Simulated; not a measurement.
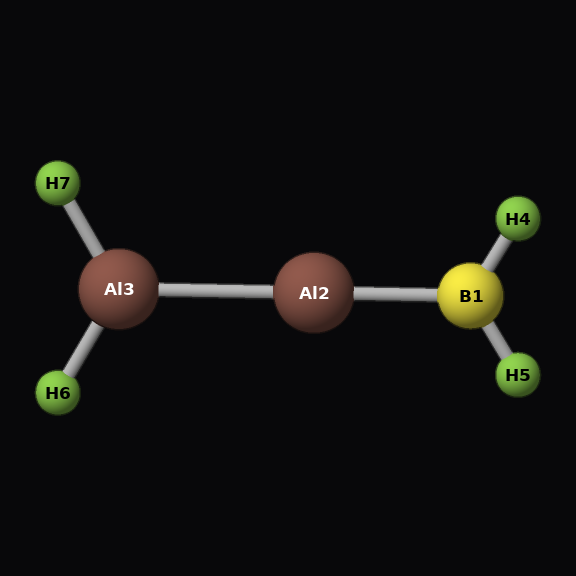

The questions are on Mulliken charges. State: neutral, doublet. The computed structure is the end point of a PBE0-D4/def2-TZVP optimisation. No frequency run is at hand to confirm it as a minimum. Method: UKS PBE0-D4/def2-TZVP.

List the Mulliken charges.

```json
{"atom": "B1", "value (e)": "−0.15"}
{"atom": "Al2", "value (e)": "−0.05"}
{"atom": "Al3", "value (e)": "0.31"}
{"atom": "H4", "value (e)": "0.03"}
{"atom": "H5", "value (e)": "0.03"}
{"atom": "H6", "value (e)": "−0.09"}
{"atom": "H7", "value (e)": "−0.09"}
```

Mulliken values depend strongly on the basis set and can even reverse the polarity of a bond.

Run time: the PBE0-D4/def2-TZVP relaxation behind this (7 atoms in its input) needed 74 s (wall time) on 2 threads of Arm Neoverse V2. The host was shared, and the program was a development build.
